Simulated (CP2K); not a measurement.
# CHBrCl2 (bromodichloromethane): B3LYP/6-31G(d) (spherical functions)

Aim: the energy change on altering one bond length of CHBrCl2 (bromodichloromethane) at B3LYP/6-31G* (spherical functions), from 2 runs. 

The results are computed with CP2K 2026.2.

3 further runs of the same task are left out: 2 that didn't finish, 1 set aside as unsound or not needed.

## 1. Starting point

CHBrCl2 has 5 atoms, charge 0, and is taken as a singlet. As SMILES, `ClC(Cl)Br`. Geometry: relaxed at PBE0-D4/def2-TZVP.

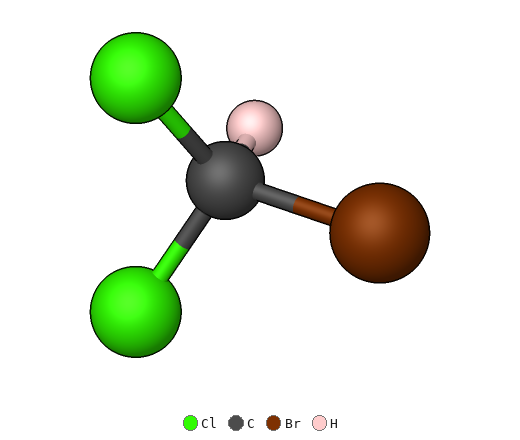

The structure, seen from a chosen angle (chlorine green, carbon dark grey, bromine brown, hydrogen pink).

## 2. The energy at B3LYP/6-31G(d) (spherical functions)

File job.inp:

```
&GLOBAL
  PROJECT_NAME job
  RUN_TYPE ENERGY
  PRINT_LEVEL MEDIUM
&END GLOBAL

&FORCE_EVAL
  METHOD Quickstep
  &DFT
    BASIS_SET_FILE_NAME ./6_31gs.basis
    POTENTIAL_FILE_NAME POTENTIAL
    &QS
      METHOD GAPW
      EPS_DEFAULT 1.0E-10
    &END QS
    &MGRID
      CUTOFF 280
      REL_CUTOFF 50
      NGRIDS 4
    &END MGRID
    &POISSON
      PERIODIC NONE
      POISSON_SOLVER MULTIPOLE
    &END POISSON
    &SCF
      SCF_GUESS ATOMIC
      EPS_SCF 1.0E-07
      MAX_SCF 150
      ADDED_MOS 10
      &DIAGONALIZATION
        ALGORITHM STANDARD
      &END DIAGONALIZATION
      &MIXING
        METHOD DIRECT_P_MIXING
        ALPHA 0.4
      &END MIXING
    &END SCF
    &XC
      &XC_FUNCTIONAL
        &HYB_GGA_XC_B3LYP
        &END HYB_GGA_XC_B3LYP
      &END XC_FUNCTIONAL
      &HF
        FRACTION 0.2
        &SCREENING
          EPS_SCHWARZ 1.0E-10
        &END SCREENING
        &MEMORY
          MAX_MEMORY 1050
        &END MEMORY
      &END HF
    &END XC
    &PRINT
      &MOMENTS
        PERIODIC F
        REFERENCE COM
        MAX_MOMENT 1
      &END MOMENTS
      &MO ON
        ENERGIES T
        OCCUPATION_NUMBERS T
        NDIGITS 6
        &EACH
          QS_SCF 0
        &END EACH
        ADD_LAST NUMERIC
      &END MO
      &LOWDIN ON
      &END LOWDIN
      &HIRSHFELD OFF
      &END HIRSHFELD
    &END PRINT
  &END DFT
  &SUBSYS
    &CELL
      ABC 9.6 9.2 9.9
      PERIODIC NONE
    &END CELL
    &COORD
      Cl     4.323740     4.864950     6.415550
      C      4.949020     4.796800     4.778470
      Cl     6.084440     3.475370     4.577730
      Br     3.515560     4.691940     3.484450
      H      5.472490     5.724630     4.578440
    &END COORD
    &KIND Cl
      BASIS_SET 6-31Gs
      POTENTIAL ALL
      LEBEDEV_GRID 194
      RADIAL_GRID 100
    &END KIND
    &KIND C
      BASIS_SET 6-31Gs
      POTENTIAL ALL
      LEBEDEV_GRID 194
      RADIAL_GRID 100
    &END KIND
    &KIND Br
      BASIS_SET 6-31Gs
      POTENTIAL ALL
      LEBEDEV_GRID 194
      RADIAL_GRID 100
    &END KIND
    &KIND H
      BASIS_SET 6-31Gs
      POTENTIAL ALL
      LEBEDEV_GRID 194
      RADIAL_GRID 100
    &END KIND
  &END SUBSYS
&END FORCE_EVAL
```

Launch:

```console
$ OMP_NUM_THREADS=1 cp2k.psmp job.inp > job.out
```

Log:

```text
CP2K| version string:                                       CP2K version 2026.2
[...]
 GLOBAL| Method name                                                        CP2K
[...]
 GLOBAL| Run type                                                         ENERGY
[...]
 DFT| Spin restricted Kohn-Sham (RKS) calculation                            RKS
 DFT| Multiplicity                                                             1
[...]
 DFT| Charge                                                                   0
[...]
 FUNCTIONAL| HYB_GGA_XC_B3LYP:
[...]
 QS| Method:                                                                GAPW
[...]
 QS| Density cutoff [a.u.]:                                                140.0
[...]
 QS| Relative density cutoff [a.u.]:                                        25.0
[...]
                             - Atoms:                                          5
[...]
                             - Spherical basis functions:                     84
[...]
 Number of electrons:                                                         76
[...]
     1 P_Mix/Diag. 0.40E+00   10.2     0.40327056     -3533.5032454887 -3.53E+03
[...]
    14 DIIS/Diag.  0.80E-07    1.5     0.00000010     -3532.9472332491 -1.36E-12
  *** SCF run converged in    14 steps ***
[...]
  Overlap energy of the core charge distribution:               0.00000118933016
  Self energy of the core charge distribution:              -1119.34031321734074
  Core Hamiltonian energy:                                  -2612.78354037320923
  Hartree energy:                                             202.84486353113638
  Exchange-correlation energy:                                -16.08318336453643
  Hartree-Fock Exchange energy:                               -30.04030508749475
[...]
                     Mulliken Population Analysis
 #  Atom  Element  Kind  Atomic population                           Net charge
       1     Cl       1         16.950900                              0.049100
       2     C        2          6.382157                             -0.382157
       3     Cl       1         16.952082                              0.047918
       4     Br       3         34.987039                              0.012961
       5     H        4          0.727822                              0.272178
 # Total charge                             76.000000                 -0.000000
[...]
  Dipole moment [Debye]
    X=  0.6105404E+00 Y=  0.1022890E+01 Z= -0.1741167E+00  Total=      1.2039018
 ENERGY| Total FORCE_EVAL ( QS ) energy [hartree]          -3532.947233249136843
[...]
```

Wall time 30 s (1 thread of Arm Neoverse V1, shared host); peak memory 0.55 GiB.

## 3. The distorted shape, same level

File calc.inp:

```
&GLOBAL
  PROJECT_NAME calc
  RUN_TYPE ENERGY
  PRINT_LEVEL MEDIUM
&END GLOBAL

&FORCE_EVAL
  METHOD QS
  &DFT
    BASIS_SET_FILE_NAME ./6_31gs.basis
    POTENTIAL_FILE_NAME POTENTIAL
    &QS
      METHOD GAPW
      EPS_DEFAULT 1.0E-10
    &END QS
    &MGRID
      CUTOFF 280
      REL_CUTOFF 50
      NGRIDS 4
    &END MGRID
    &POISSON
      PERIODIC NONE
      POISSON_SOLVER MULTIPOLE
    &END POISSON
    &SCF
      SCF_GUESS ATOMIC
      EPS_SCF 1.0E-07
      MAX_SCF 100
      ADDED_MOS 5
      &DIAGONALIZATION
        ALGORITHM STANDARD
      &END DIAGONALIZATION
      &MIXING
        METHOD DIRECT_P_MIXING
        ALPHA 0.4
      &END MIXING
    &END SCF
    &XC
      &XC_FUNCTIONAL
        &HYB_GGA_XC_B3LYP
        &END HYB_GGA_XC_B3LYP
      &END XC_FUNCTIONAL
      &HF
        FRACTION 0.2
        &SCREENING
          EPS_SCHWARZ 1.0E-10
        &END SCREENING
        &MEMORY
          MAX_MEMORY 1050
        &END MEMORY
      &END HF
    &END XC
    &PRINT
      &MOMENTS
        PERIODIC F
        REFERENCE COM
        MAX_MOMENT 1
      &END MOMENTS
      &MO ON
        ENERGIES T
        OCCUPATION_NUMBERS T
        NDIGITS 6
        &EACH
          QS_SCF 0
        &END EACH
        ADD_LAST NUMERIC
      &END MO
      &LOWDIN ON
      &END LOWDIN
      &HIRSHFELD OFF
      &END HIRSHFELD
    &END PRINT
  &END DFT
  &SUBSYS
    &CELL
      ABC 9.9 9.6 9.9
      PERIODIC NONE
    &END CELL
    &COORD
      SCALED T
      Cl   0.43468894   0.54824708   0.64803535
      C    0.49784854   0.54114812   0.48267374
      Cl   0.64694540   0.36220292   0.45631374
      Br   0.35305460   0.53022521   0.35196465
      H    0.55072429   0.63779708   0.46246869
    &END COORD
    &KIND Cl
      BASIS_SET 6-31Gs
      POTENTIAL ALL
      LEBEDEV_GRID 194
      RADIAL_GRID 100
    &END KIND
    &KIND C
      BASIS_SET 6-31Gs
      POTENTIAL ALL
      LEBEDEV_GRID 194
      RADIAL_GRID 100
    &END KIND
    &KIND Br
      BASIS_SET 6-31Gs
      POTENTIAL ALL
      LEBEDEV_GRID 194
      RADIAL_GRID 100
    &END KIND
    &KIND H
      BASIS_SET 6-31Gs
      POTENTIAL ALL
      LEBEDEV_GRID 194
      RADIAL_GRID 100
    &END KIND
  &END SUBSYS
&END FORCE_EVAL
```

Launch:

```console
$ OMP_NUM_THREADS=1 cp2k.psmp -i calc.inp > calc.out 2>&1
```

Log:

```text
CP2K| version string:                                       CP2K version 2026.2
[...]
 GLOBAL| Method name                                                        CP2K
[...]
 GLOBAL| Run type                                                         ENERGY
[...]
 DFT| Spin restricted Kohn-Sham (RKS) calculation                            RKS
 DFT| Multiplicity                                                             1
[...]
 DFT| Charge                                                                   0
[...]
 FUNCTIONAL| HYB_GGA_XC_B3LYP:
[...]
 QS| Method:                                                                GAPW
[...]
 QS| Density cutoff [a.u.]:                                                140.0
[...]
 QS| Relative density cutoff [a.u.]:                                        25.0
[...]
                             - Atoms:                                          5
[...]
                             - Spherical basis functions:                     84
[...]
 Number of electrons:                                                         76
[...]
     1 P_Mix/Diag. 0.40E+00    9.9     0.41447366     -3533.1815418710 -3.53E+03
[...]
    16 DIIS/Diag.  0.54E-07    1.5     0.00000002     -3532.9093823805 -2.27E-12
  *** SCF run converged in    16 steps ***
[...]
  Overlap energy of the core charge distribution:               0.00000116643626
  Self energy of the core charge distribution:              -1119.34031321734074
  Core Hamiltonian energy:                                  -2613.11911157291615
  Hartree energy:                                             203.15231388027411
  Exchange-correlation energy:                                -15.98173415382279
  Hartree-Fock Exchange energy:                               -30.00707256168518
[...]
                     Mulliken Population Analysis
 #  Atom  Element  Kind  Atomic population                           Net charge
       1     Cl       1         16.898120                              0.101880
       2     C        2          6.275227                             -0.275227
       3     Cl       1         17.177208                             -0.177208
       4     Br       3         34.924338                              0.075662
       5     H        4          0.725107                              0.274893
 # Total charge                             76.000000                  0.000000
[...]
  Dipole moment [Debye]
    X= -0.1196079E+01 Y=  0.2390566E+01 Z=  0.7163443E-01  Total=      2.6740497
 ENERGY| Total FORCE_EVAL ( QS ) energy [hartree]          -3532.909382380548323
[...]
```

It took 34 s on 1 thread of Arm Neoverse V1, shared host; peak memory 0.56 GiB.

## 4. Outcome

Level: B3LYP/6-31G* (spherical functions).

```
                                                          quantity           value
                                         first shape: total energy  -3532.94723 Eh
                                        first shape: dipole moment          1.20 D
                                          first shape: HOMO energy        -8.10 eV
                                          first shape: LUMO energy        -1.49 eV
                                        first shape: HOMO–LUMO gap         6.61 eV
                                     distorted shape: total energy  -3532.90938 Eh
                                    distorted shape: dipole moment          2.67 D
                                      distorted shape: HOMO energy        -8.19 eV
                                      distorted shape: LUMO energy        -3.77 eV
                                    distorted shape: HOMO–LUMO gap         4.41 eV
energy change with the C2–Cl3 bond stretched from 1.754 to 2.280 Å        1.030 eV
```

With the C2–Cl3 bond stretched from 1.754 to 2.280 Å the energy rises by 1.03 eV (99 kJ/mol). The first shape isn't relaxed at this level, so the change isn't measured from a minimum.
